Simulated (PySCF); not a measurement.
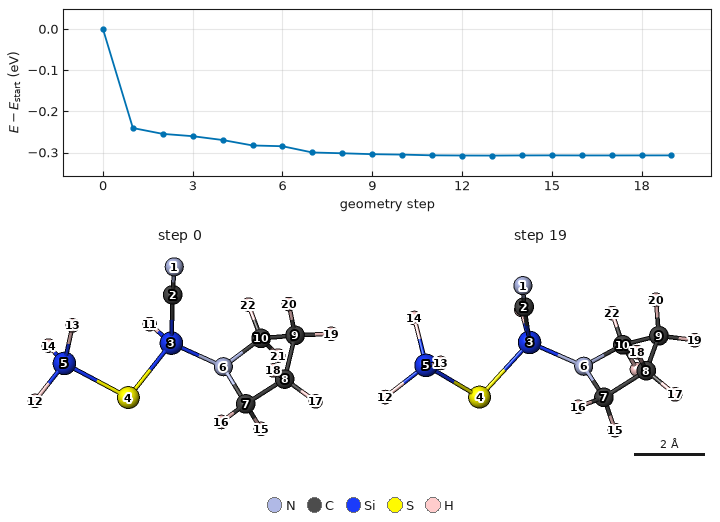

First and last geometry of a relaxation of C5H12N2SSi2, with the history of the run. The picture is a ball-and-stick view, seen at a tilt.

The start comes from GFN2-xTB. Its atoms were then displaced at random by about 0.01 Å.

Method: PySCF 2.14.0, density-fitted response routines, PBE0-D3(BJ)/def2-SVP geometry optimisation, gas phase. 

**What do the curves and the structures tell?**

It converged. H13 moves most after the best rigid fit: 1.21 Å. By element the largest moves are H 1.21 Å, S 0.93 Å, N 0.70 Å, C 0.44 Å, Si 0.20 Å. Some distances before and after: S4–Si5 2.109 → 2.165 Å, Si3–S4 2.173 → 2.132 Å, Si5–H12 1.455 → 1.490 Å, Si5–H13 1.456 → 1.488 Å. Bond angles that change, for instance: H12–Si5–H13 115.4° → 110.3°, C2–Si3–N6 115.9° → 111.5°, Si3–N6–C10 121.2° → 125.2°. Among other motions, torsion angles change about Si3–N6 by about 30°, Si3–S4 by about 30°. The energy falls by 0.307 eV in 19 geometry steps. Cost: 14 min on 1 thread of Intel(R) Xeon(R) Processor @ 2.70GHz, on a shared host.
